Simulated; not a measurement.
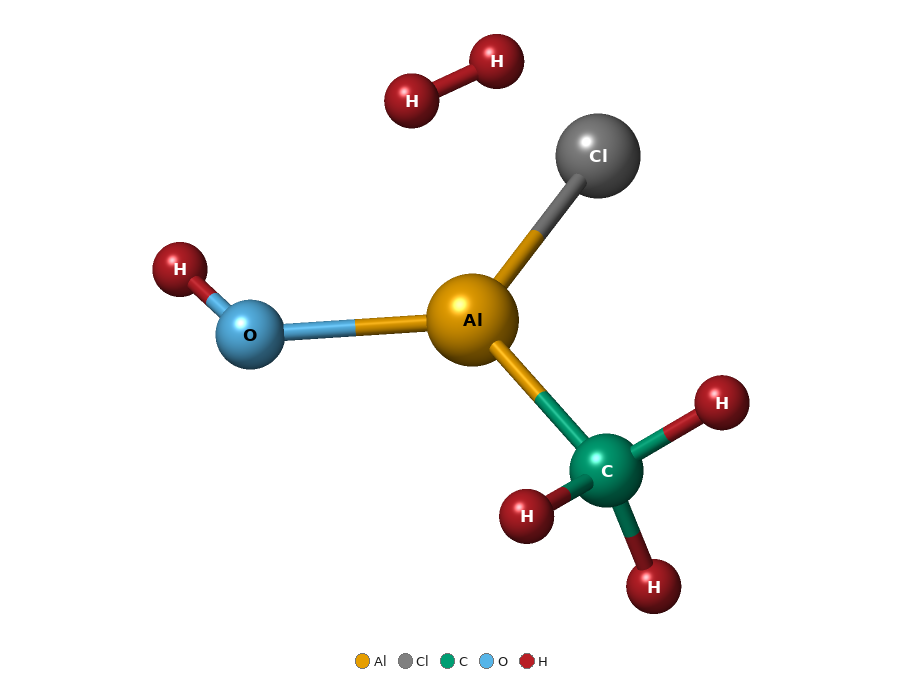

Harmonic vibrations computed with RKS PBE0-D4/def2-TZVP at a stationary point of the same level.

Minimum or transition state?

Answer. A minimum: no imaginary frequency, and the lowest mode lies at 65 cm⁻¹.

How many vibrational modes are there, and where do they lie?

Answer. 24 modes: 65, 97, 152, 168, 196, 206, 215, 247, 377, 460, 577, 632, 661, 677, 725, 885, 1226, 1442, 1443, 3047, 3126, 3140, 3959, 4316 cm⁻¹.

The PBE0-D4/def2-TZVP vibrational analysis behind this (10 atoms in its input) took 1.7 min of wall time on 4 threads of Arm Neoverse V1. The host was shared with other jobs. The program was a development build.
